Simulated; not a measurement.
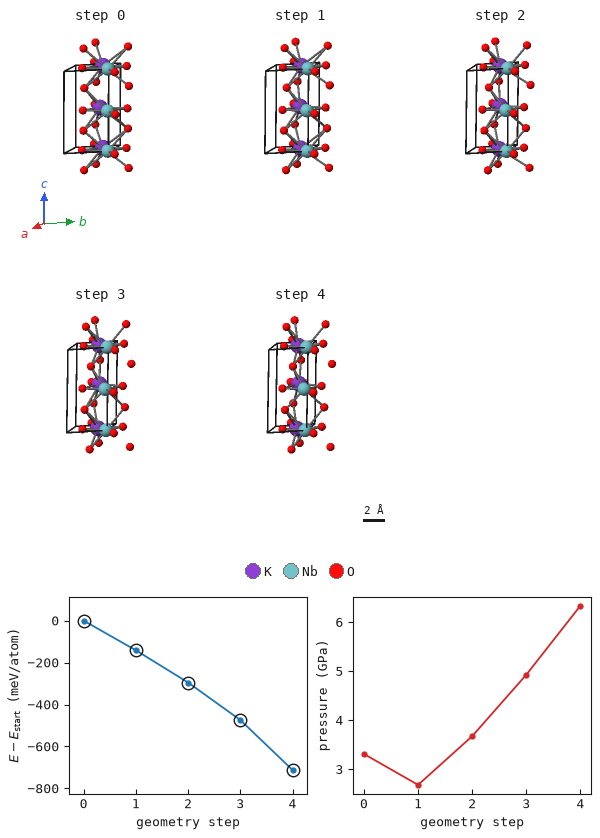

Frames of a relaxation of solid KNbO2 (a generated structure, set up in P1) (coarse preliminary run), marked on the history of the run. A ball-and-stick model of the cell of the calculation, seen slightly off an axis.

Level of theory: DFT PBE, scalar-relativistic, plane waves, PAW. Settings: plane-wave cutoff 420 eV; k-point mesh 6 × 6 × 4; occupations gaussian; smearing width 0.2 eV; collinear spin; cell and atoms relaxed; force threshold 0.025 eV/Å; at most 60 steps.

> What happens along the run?

The run was cut off at its time limit before the relaxation converged, so the last structure is only a point on the way. The energy falls by 712 meV per atom in 4 geometry steps. Largest force component: 3.1 eV/Å at the start, 5.6 eV/Å at the end. The pressure goes from 3.31 to 6.33 GPa. The largest move relative to the cell is that of an O atom, 0.70 Å along [1 3 0]. Largest moves by element: O 0.70 Å, K 0.44 Å, Nb 0.38 Å. The volume changes by −3.4 %, with a 4.408 → 4.583 Å (+4.0 %), b 4.379 → 3.843 Å (−12.2 %), c 7.901 → 8.002 Å (+1.3 %), α 89.0° → 87.2°, β 90.4° → 90.2°, γ 118.5° → 113.1°. Some distances before and after: Nb–O 3.170 → 2.455 Å, Nb–O 3.074 → 2.365 Å, Nb–O 2.744 → 3.391 Å, Nb–O 2.593 → 3.222 Å. Among the angles between lasting bonds that change: O–K–O 115.7° → 80.7°, K–O–K 134.0° → 167.7°, O–K–O 128.7° → 95.8°. The space group stays P1 (No. 1). The program noted that the starting moments weren't kept. The run took 7 min on 1 thread of Intel(R) Xeon(R) 6975P-C (Granite Rapids), with other jobs on the host, peak memory 0.86 GiB. From step 0 to 1: an O atom moves most (0.19 Å), volume −0.9 %, energy −141 meV per atom. From step 1 to 2: an O atom moves most (0.18 Å), volume −0.8 %, energy −154 meV per atom. From step 2 to 3: an O atom moves most (0.18 Å), volume −0.8 %, energy −179 meV per atom. From step 3 to 4: an O atom moves most (0.18 Å), volume −1.0 %, energy −238 meV per atom.

```
step  E − E(0), meV/atom  largest force component, eV/Å  pressure, GPa  volume, Å³/atom
   0                0.00                         3.1482           3.31           16.754
   1             -141.40                         1.5530           2.68           16.600
   2             -294.97                         2.4853           3.68           16.474
   3             -473.70                         4.1548           4.93           16.339
   4             -711.81                         5.6119           6.33           16.181
```
